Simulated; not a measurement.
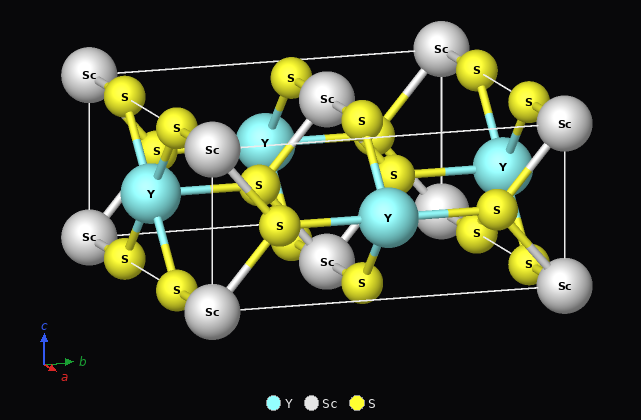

We look at a ball-and-stick model of the crystal slightly off an axis. The frame is the conventional unit cell; atoms at its boundary are shown with their periodic copies. Cell: a = 8.79 Å, b = 8.80 Å, c = 3.92 Å, α = 90.00°, β = 90.00°, γ = 90.00°.

Its origin is a structure type filled with these elements by a generator (whether the compound takes this form wasn't checked). Earlier steps of the study, as a rule a relaxation of our own, may have changed the cell and positions, so they can lie some per cent off the listed ones. An electronic-structure calculation with the program was run on it.

> In words:

The structure is one of YScS4. Space group: Cmmm (No. 65). Lattice: base-centred orthorhombic. The cell has 12 atoms, namely 2 Y, 2 Sc, 8 S. Each Y atom is coordinated by six S in an octahedral arrangement at about 2.7 Å. Sc bonds to six S in a distorted octahedral arrangement at about 2.5 to 2.6 Å. S takes two kinds of site: 4g with two Y and one Sc (about 2.7 Å to Y, 2.5 Å to Sc); 4j with two Sc and one Y (about 2.6 Å to Sc, 2.7 Å to Y). The bonds build a three-dimensional framework.

All computed values are from DFT PBE, scalar-relativistic, plane waves, PAW. Settings: plane waves up to 420 eV, k-points about 0.17 Å⁻¹ apart, Gaussian smearing of 0.1 eV, no spin polarisation.

> Classify it as metallic or gapped, with the value.

A metal: bands cross the Fermi level.

> What charge does Bader's analysis assign to each element?

Y +1.95 e; Sc +1.81 e; S -0.96 to -0.92 e.

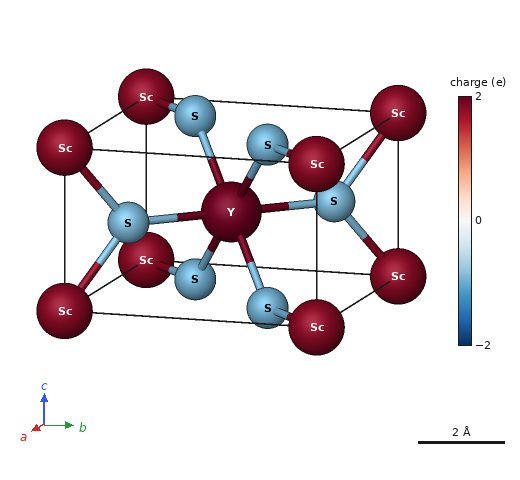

The atoms coloured by those charges. The run's cell of 6 atoms is drawn, so axes and origin can differ from the first picture.

> Does this geometry sit at a stationary point of the energy?

Yes. The largest force is 0.01 eV/Å. The pressure is 0.0 GPa, close to zero.

The PBE single point behind this (6 atoms in its input) took 2 min (wall time) on one thread of Intel Xeon at 2.7 GHz, with a peak memory of 0.82 GiB. Launch command: `dft run input.yaml --threads 1 --pin off --max-ram 2560MiB --backend cpu --events-out ev --progress --plain --runs-dir out`. The host was shared, so the time is rough. The program was a development build.
